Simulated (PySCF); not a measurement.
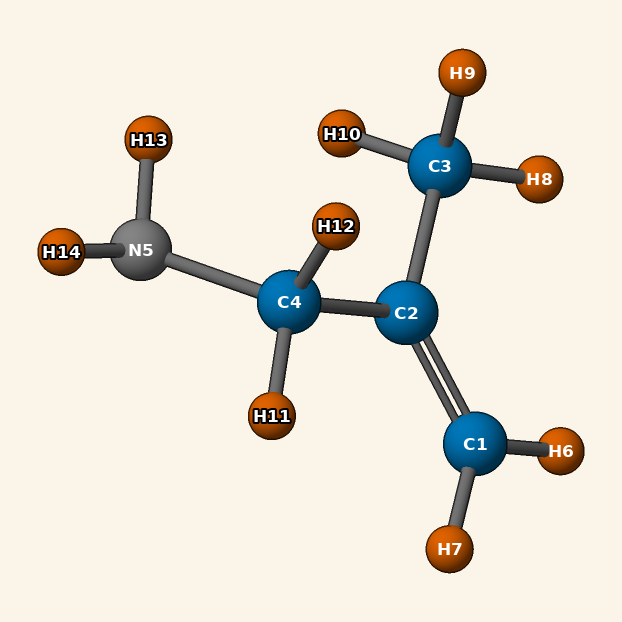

The questions are on Hirshfeld charges. Geometry: a distorted geometry made from a computed GFN2-xTB structure, not a minimum. Method: PBE0/pcSseg-1, gas phase (PySCF 2.14.0).

Which atom carries the highest charge (most positive or least negative)?

H14 (0.11 e).

And the lowest?

N5 (−0.24 e).

List the Hirshfeld charges.

```json
{"atom": "C1", "value (e)": "−0.12"}
{"atom": "C2", "value (e)": "0.01"}
{"atom": "C3", "value (e)": "−0.12"}
{"atom": "C4", "value (e)": "−0.03"}
{"atom": "N5", "value (e)": "−0.24"}
{"atom": "H6", "value (e)": "0.04"}
{"atom": "H7", "value (e)": "0.04"}
{"atom": "H8", "value (e)": "0.05"}
{"atom": "H9", "value (e)": "0.04"}
{"atom": "H10", "value (e)": "0.04"}
{"atom": "H11", "value (e)": "0.04"}
{"atom": "H12", "value (e)": "0.02"}
{"atom": "H13", "value (e)": "0.10"}
{"atom": "H14", "value (e)": "0.11"}
```

Timing: the PBE0/pcSseg-1 NMR shielding run behind this (14 atoms in its input) took 27 s on one thread (processor not recorded).
